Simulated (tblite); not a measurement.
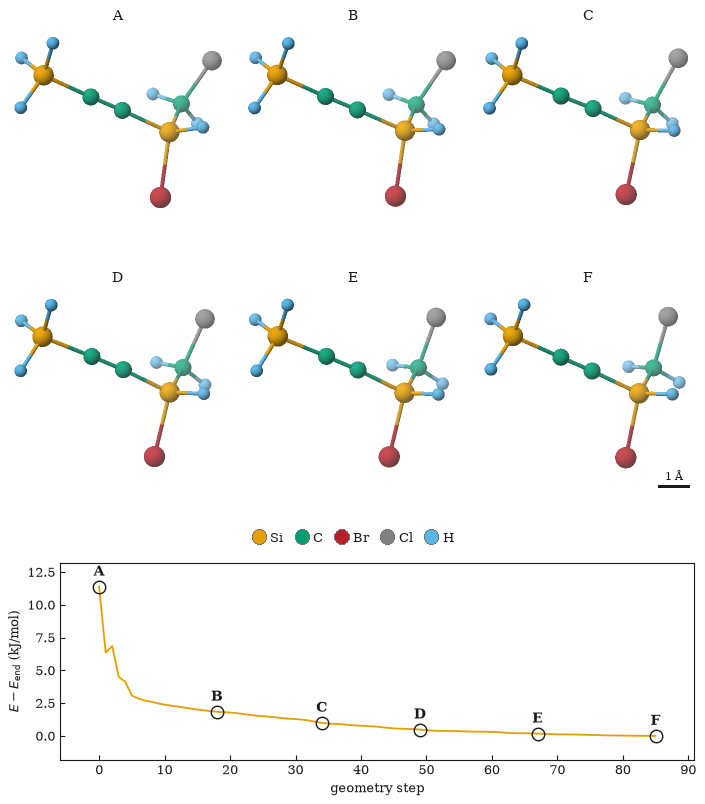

Frames of a relaxation of C$_{3}$H$_{6}$BrClSi$_{2}$, marked on the history of the run. The picture is a ball-and-stick view, seen at a tilt.

These are results of GFN2-xTB geometry optimisation, gas phase in tblite 0.8.0, not measurements. 

Describe the path.

Answer. After 85 geometry steps the energy has fallen by 11.4 kJ/mol. The largest move after the best rigid fit is that of the Cl atom, 0.50 Å. Largest moves by element: Cl 0.50 Å, H 0.48 Å, Br 0.22 Å, C 0.11 Å, Si 0.07 Å. Among the contacts that change: H–Si 1.492 → 1.454 Å, C–Si 1.873 → 1.905 Å, Br–Si 2.209 → 2.236 Å, C–H 1.110 → 1.089 Å. Bond angles that change, for instance: Br–Si–C 112.2° → 105.4°, Si–C–Cl 112.8° → 108.9°, C–Si–C 106.4° → 110.2°. Among other motions, groups turn about C–Si by about 25°. From step 0 to 18: C and Si and H atoms move most (0.07 Å), energy −9.54 kJ/mol. From step 18 to 34: the Br atom moves most (0.16 Å), energy −0.85 kJ/mol. From step 34 to 49: the Cl atom moves most (0.12 Å), energy −0.51 kJ/mol. From step 49 to 67: the Cl atom moves most (0.14 Å), energy −0.31 kJ/mol. From step 67 to 85: the Cl atom moves most (0.10 Å), energy −0.18 kJ/mol.

```tsv
step	E − E(0), kJ/mol
0	0.00
1	-5.03
2	-4.54
3	-6.88
4	-7.26
5	-8.30
6	-8.53
7	-8.69
8	-8.78
9	-8.91
10	-9.00
14	-9.30
18	-9.54
22	-9.71
26	-9.92
30	-10.10
34	-10.39
38	-10.54
42	-10.66
46	-10.83
49	-10.90
53	-11.00
57	-11.06
61	-11.10
65	-11.19
69	-11.25
73	-11.28
77	-11.34
81	-11.37
85	-11.39
```

The GFN2-xTB geometry optimisation behind this (13 atoms in its input) took 1.5 s on one thread of Arm Neoverse N1, with a peak memory of 0.18 GiB. The host was shared with other jobs.
